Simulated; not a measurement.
# Is the response still linear at 0.3 V/Å? alpha-Ga2Se3 ferroelectric layer 4 layers, AB

The dipole of a slab grows in proportion to a weak field along its normal. Does the weak-field slope carry to a strong field?

How it was computed: unnamed code, plane waves with PAW datasets (the program's set soft_2), PBE-D3(BJ); atoms held at their relaxed places, 18 Å of vacuum, dipole correction, cell area 12.44 Å², 12×12 k-points, smearing 0.02585 eV. Without field the slab has no gap over 0.05 eV.

```
  run  field (V/Å)  dipole (e·Å)
run 1        −0.10      −0.40278
run 2         0.00      −0.15257
run 3         0.10       0.09778
run 4         0.30             ?
```

**Question.** What value belongs in the row marked “?”, and how far can the other rows tell?

A least-squares line through the 3 rows shown has slope 2.502800 and intercept −0.152523; no row lies more than 0.00005 e·Å off it. A perfect conductor with that slope would be 180.95 × 2.50280 / 12.44 = 36.41 Å thick. At 0.30 it gives 2.502800 × 0.30 + (−0.152523) = 0.59832 e·Å, beyond the rows fitted. Rounding and scatter of the rows alone allow about ±0.00014 e·Å there.

The run itself gives 0.59912 e·Å: a miss of +0.00080 e·Å. That is under 1 % of the induced dipole, so the response is still linear.

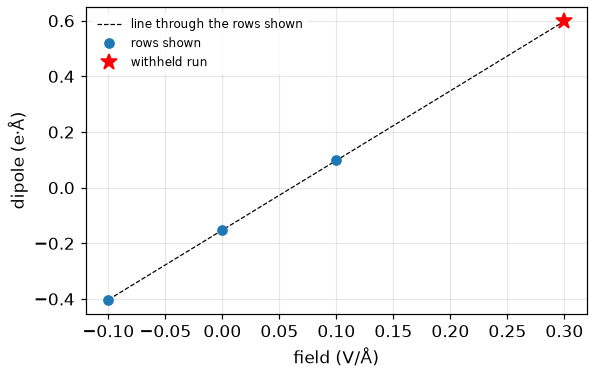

The fit and the withheld run.

Caveats: Ions are held, so this is the electronic response. Of the series that stay linear within 1 %, this collection keeps about one in seven, and it keeps all that bend. In the strongest field, at least, the program warns that the far vacuum lies low against the Fermi level, so charge may spill into it, by an amount that depends on the cell's height. With a small gap or none the response hangs on mesh and smearing, which were not varied here.

Wall times in the study that this comes from, which may hold more runs than are used here (PBE-D3(BJ), Ga2Se3, 20 atoms, k-mesh 12×12×1, cutoff 420 eV), all on 4 threads of Arm Neoverse V2, shared host:

| run | runs | wall time |
| --- | --- | --- |
| cell relaxation | 1 | 36 min |
| SCF, bands and DOS | 1 | 4.8 min |
| SCF and bands | 4 | 4.5 to 4.7 min each |

[Logs are printed without paths, hosts, clocks, repeated set-up lines and the standing remarks that a program may print on its own settings, such as how far it seeks lower states.]
